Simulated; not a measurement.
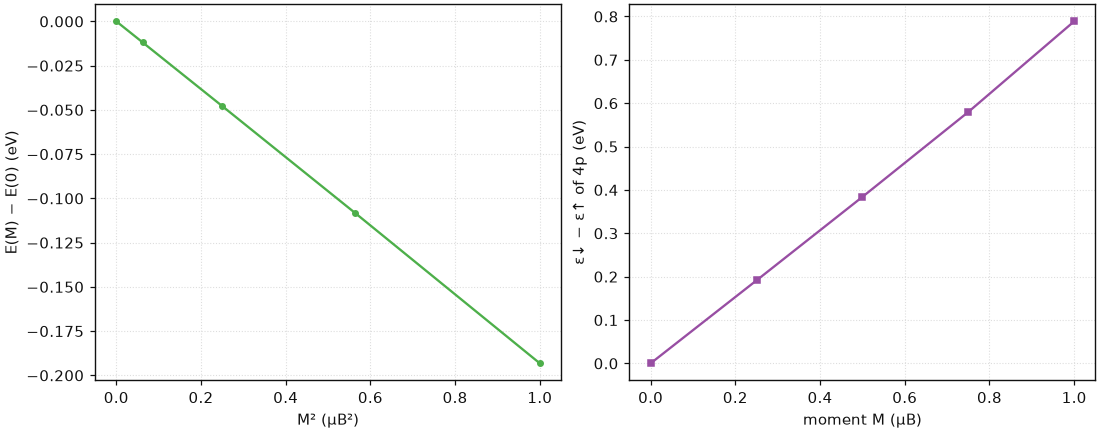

For Ga in [Ar] 3d10 4s2 4p1, the spin moment of the 4p shell is fixed at a series of values. Theory: non-relativistic Kohn-Sham, PBEsol, spin-polarised, spherical densities, point nucleus (computed with the in-house radial solver). The plot shows the energy and the exchange splitting.

Describe both curves.

Answer. The energy falls with the moment, to −0.193 eV at M = 1 μB, the largest moment run; with one electron or hole in the shell the exact energy would hardly depend on M, so most of the fall is the functional's fractional-spin error. A fit E = −I M²/4 gives an exchange integral I of about 0.77 eV, and the exchange splitting grows nearly in proportion to M, to 0.789 eV (0.79 eV per μB).

Cost: 5 timed runs behind this took 0.23 to 0.25 s of wall time each (median 0.25 s), on one thread (processor not recorded).
